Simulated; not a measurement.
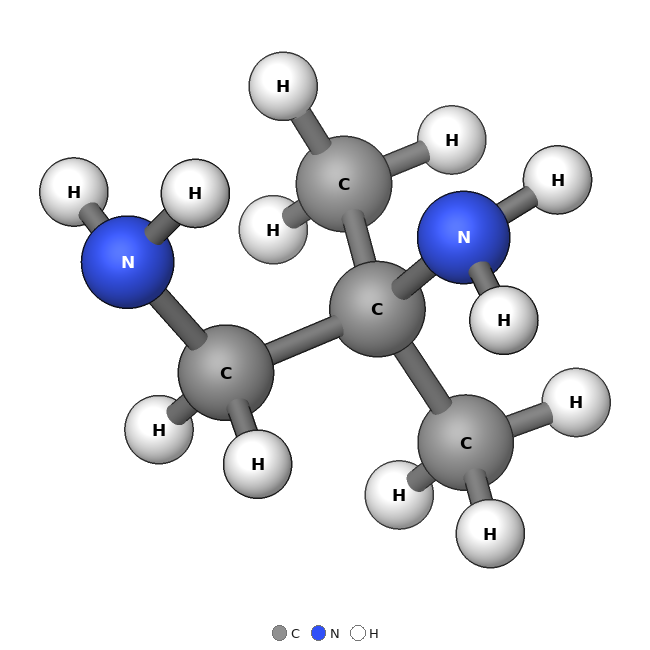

The structure as it stands in the input.

The calculation was set up as follows.

```yaml
crystal:
  periodic: [false, false, false]
  atoms:
    - {symbol: C, position_ang: [0.301690, -1.355719, 0.576741]}
    - {symbol: C, position_ang: [0.161281, -0.068478, -0.220336]}
    - {symbol: C, position_ang: [1.533302, 0.400611, -0.697363]}
    - {symbol: N, position_ang: [-0.762763, -0.324874, -1.326556]}
    - {symbol: C, position_ang: [-0.470097, 1.042708, 0.637631]}
    - {symbol: N, position_ang: [-1.791071, 0.780528, 1.163940]}
    - {symbol: H, position_ang: [-0.674136, -1.717164, 0.905936]}
    - {symbol: H, position_ang: [0.760835, -2.140270, -0.032224]}
    - {symbol: H, position_ang: [0.935035, -1.203660, 1.454037]}
    - {symbol: H, position_ang: [2.208384, 0.590396, 0.142365]}
    - {symbol: H, position_ang: [1.999015, -0.351678, -1.340144]}
    - {symbol: H, position_ang: [1.446107, 1.327937, -1.271866]}
    - {symbol: H, position_ang: [-0.762314, 0.458831, -1.970594]}
    - {symbol: H, position_ang: [-0.468425, -1.138144, -1.854436]}
    - {symbol: H, position_ang: [-0.518843, 1.947815, 0.017575]}
    - {symbol: H, position_ang: [0.203698, 1.279544, 1.466928]}
    - {symbol: H, position_ang: [-1.748731, 0.108620, 1.919296]}
    - {symbol: H, position_ang: [-2.352936, 0.363000, 0.429099]}
basis:
  gaussian: {orbitals: def2-SVP}
magnetization: {spin_polarized: true, initial_magnetization: 0}
hamiltonian: {xc: {name: r2SCAN}, dispersion: d4}
md: {timestep: 1 fs, n_steps: 50, ensemble: nvt_langevin, temperature: 1500, initial_velocities: maxwell_boltzmann, friction: 0.01, seed: 400}
```

Command:

```sh
dft run in.yaml --threads 2 --pin off --events-out ev --progress --plain --max-ram 32768MiB --backend cpu
```

Output (its end):

```
mean field -7311.42327299 eV, -268.6898494216 hartree, gradient 3.0e-5 eV, S^2 0.000000; 1 other end points of the search recorded, 0 dependent functions left out
the calculation of the forces begins
reference -7311.42328535 eV, -268.6898498760 hartree; 25, 25 occupied and 119, 119 virtual orbitals, 1672 factors
md step    50: t =    50.00 fs  T =   961.9 K  F+E_penalty+E_count = -7311.52554125 eV  E_kin = 2.238022 eV  (35 SCF iters, 3 dispersion substeps)
Total energy: -7311.52555362 eV, -268.6936081654 hartree
Atom 0 at     0.616665    -1.137065     0.729571 Å, force    -4.099259    -2.128277    -1.055915 eV/Å
Atom 1 at     0.115703     0.015202    -0.159057 Å, force     3.822654     2.353390     1.613887 eV/Å
Atom 2 at     1.388798     0.611456    -1.087687 Å, force     0.799152    -1.435114     2.355140 eV/Å
Atom 3 at    -0.789812    -0.377711    -1.083369 Å, force    -1.473540    -5.238609    -2.021594 eV/Å
Atom 4 at    -0.545622     1.054143     0.788700 Å, force    -0.517556     0.614504    -0.599839 eV/Å
Atom 5 at    -1.956029     0.787842     1.116358 Å, force    -0.492880    -2.692765     0.829591 eV/Å
Atom 6 at    -0.507609    -1.380898     1.323618 Å, force     3.380373     0.311439    -0.899100 eV/Å
Atom 7 at     0.644175    -2.051842    -0.027492 Å, force     0.827095     1.310170     1.829602 eV/Å
Atom 8 at     1.480260    -0.930220     1.420630 Å, force    -0.769506    -0.314824    -0.705893 eV/Å
Atom 9 at     2.277950     1.011865    -0.420022 Å, force    -1.707380    -0.187824    -1.183845 eV/Å
Atom 10 at     1.822776    -0.355570    -1.520144 Å, force    -0.583101     1.215448     0.050688 eV/Å
Atom 11 at     1.057086     1.308301    -1.898116 Å, force     0.198341    -0.334360     0.644969 eV/Å
Atom 12 at    -1.465404     0.144044    -1.506837 Å, force    -1.449323     3.522888    -1.376727 eV/Å
Atom 13 at    -1.392502    -1.207464    -0.984298 Å, force     1.139979    -0.395361     0.890775 eV/Å
Atom 14 at    -0.417622     1.988699     0.289398 Å, force    -0.775410     1.355885    -1.251783 eV/Å
Atom 15 at    -0.015147     1.406511     1.680512 Å, force     0.250800    -1.078776     0.722461 eV/Å
Atom 16 at    -1.911209    -0.093253     1.744722 Å, force    -0.190811     1.792126    -0.674273 eV/Å
Atom 17 at    -2.549692     0.334205     0.335484 Å, force     1.640370     1.330060     0.831855 eV/Å
Dipole moment:    -0.089021    -0.249240    -0.112126 e Å
```

The run converged.

Timing: the calculation behind this (18 atoms in its input) took 6.9 min (wall time) on 2 threads of AMD EPYC 7R13. The host was shared, and the program was a development build.
